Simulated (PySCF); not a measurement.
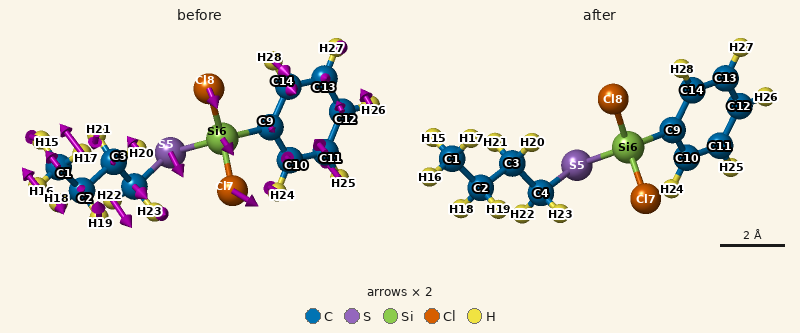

The structure of C₁₀H₁₄Cl₂SSi before (left) and after (right) a relaxation, at one scale. The purple arrows give the displacements, 2 times their true length.

A ball-and-stick model, seen at a tilt.

The start comes from GFN2-xTB. Its atoms were then displaced at random by about 0.01 Å.

These are results of PBE0-D3(BJ)/def2-SVP geometry optimisation, gas phase in PySCF 2.14.0, density-fitted response routines, not measurements. 

Q: Describe what moved and what it gained.

A: H25 moves most after the best rigid fit: 0.72 Å. Largest moves by element: H 0.72 Å, Cl 0.48 Å, S 0.46 Å, C 0.43 Å, Si 0.33 Å. Near-neighbour distances that change, for instance: C1–H16 1.054 → 1.100 Å, C13–H27 1.047 → 1.093 Å, S5–Si6 2.155 → 2.114 Å, C3–C4 1.484 → 1.518 Å. Bond angles that change, for instance: C3–C4–H22 114.2° → 111.0°, S5–C4–H23 105.6° → 108.3°, C2–C3–C4 109.8° → 112.3°. The energy falls by 0.251 eV in 15 geometry steps. The run took 9.3 min on 2 threads of Intel(R) Xeon(R) Platinum 8488C, on a shared host.
